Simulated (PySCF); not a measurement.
# Co²⁺: atomic calculation

Co²⁺, configuration 1s2 2s2 2p6 3s2 3p6 3d6 4s1, multiplicity 4. Computed at this level: unrestricted M06, aug-cc-pwCVTZ, non-relativistic, point nucleus (PySCF).

### Input
```python
from pyscf import gto, scf, dft, mp, cc
import basis_set_exchange as bse
mol = gto.M(atom="Co 0 0 0", charge=2, spin=3, symmetry="D2h",
            basis=gto.basis.parse(bse.get_basis("aug-cc-pwCVTZ", elements=["Co"], fmt="nwchem", header=False)))
mf = dft.UKS(mol, xc="M06")
mf.irrep_nelec = {'Ag': (5, 4), 'B1g': (1, 1), 'B2g': (1, 0), 'B3g': (1, 0), 'B1u': (2, 2), 'B2u': (2, 2), 'B3u': (2, 2)}
mf.kernel()
```

The script is an equivalent of what the driver set up; the driver started from orbitals of its own, so the log can be shorter than this script's would be, and it computed the properties (radii, ⟨L²⟩, response) afterwards. It held the occupations shell by shell, which the script's counts by irreducible representation don't always enforce.

Hardware: 1 CPU thread, shared host.

The run was one of a batch that the task file lists, launched with:
```bash
OMP_NUM_THREADS=1 python <driver script> TASK.json OUT
```

### Log (extracts)
```
damping factor = 0
level_shift factor = 0
DIIS = <class 'pyscf.scf.diis.CDIIS'>
diis_start_cycle = 1
diis_space = 10
diis_damp = 0
SCF conv_tol = 1e-09
SCF conv_tol_grad = None
number electrons alpha = 14  beta = 11
XC functionals = M06
    Y. Zhao and D. G. Truhlar.,  Theor. Chem. Acc. 120, 215 (2008)
    Y. Zhao and D. G. Truhlar.,  Theor. Chem. Acc. 120, 215 (2008)
cycle= 1 E= -1381.51041702122  delta_E= -0.0138  |g|= 0.0522  |ddm|= 0.792
cycle= 2 E= -1381.51056803407  delta_E= -0.000151  |g|= 0.0454  |ddm|= 0.17
cycle= 3 E= -1381.51082069901  delta_E= -0.000253  |g|= 0.00534  |ddm|= 0.0453
cycle= 4 E= -1381.51082420926  delta_E= -3.51e-06  |g|= 0.000708  |ddm|= 0.00997
cycle= 5 E= -1381.51082427478  delta_E= -6.55e-08  |g|= 0.000136  |ddm|= 0.00244
cycle= 6 E= -1381.51082424974  delta_E= 2.5e-08  |g|= 2.43e-05  |ddm|= 0.0006
cycle= 7 E= -1381.51082424914  delta_E= 6.04e-10  |g|= 1.91e-06  |ddm|= 8.57e-05
converged SCF energy = -1381.51082424914  <S^2> = 4.7539274  2S+1 = 4.473892
```

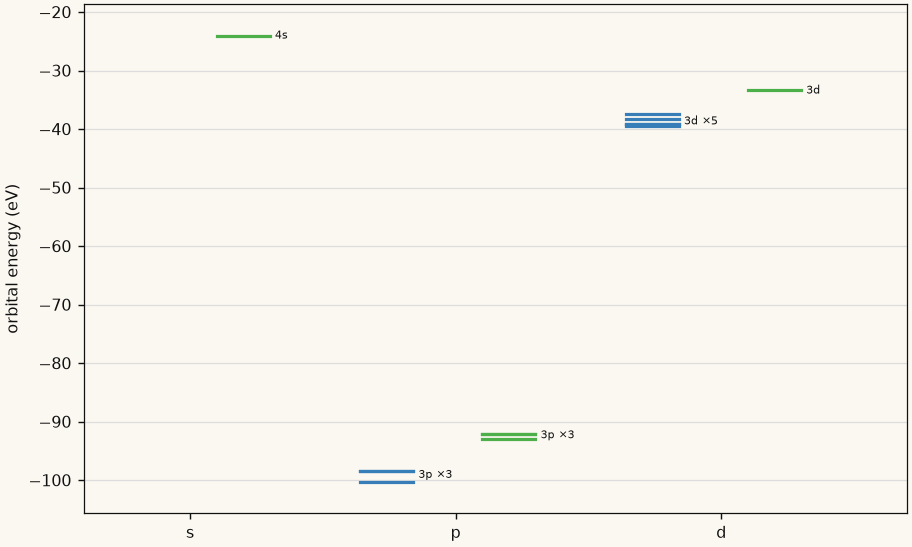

**Figure 1.** Orbital energies of the mean field, from the top down to −100.3 eV, by angular momentum, α spin at the left of each column and β at the right; ×n counts the orbitals under one label. Empty levels that the record names by l alone aren't drawn. The highest filled orbital is 4s β at −24.0 eV, the lowest empty one d β at −28.2 eV.

### Summary

- outcome: converged
- total energy: −1381.5108 hartree
- kinetic energy: 1380.1028 hartree
- ⟨S²⟩: 4.754
- ⟨L²⟩: 6.00
- SCF iterations: 7
- CPU time: 13 s (integrals apart)

### Remarks

The driver held the occupations shell by shell, and empty d levels lie below the filled 4s. The script shown fixes the counts by irreducible representation only, so by itself it can fall to another configuration. This is not the ground configuration of the species. ⟨S²⟩ is 4.75 where a pure state of this multiplicity has 3.75, so the determinant is spin-contaminated.
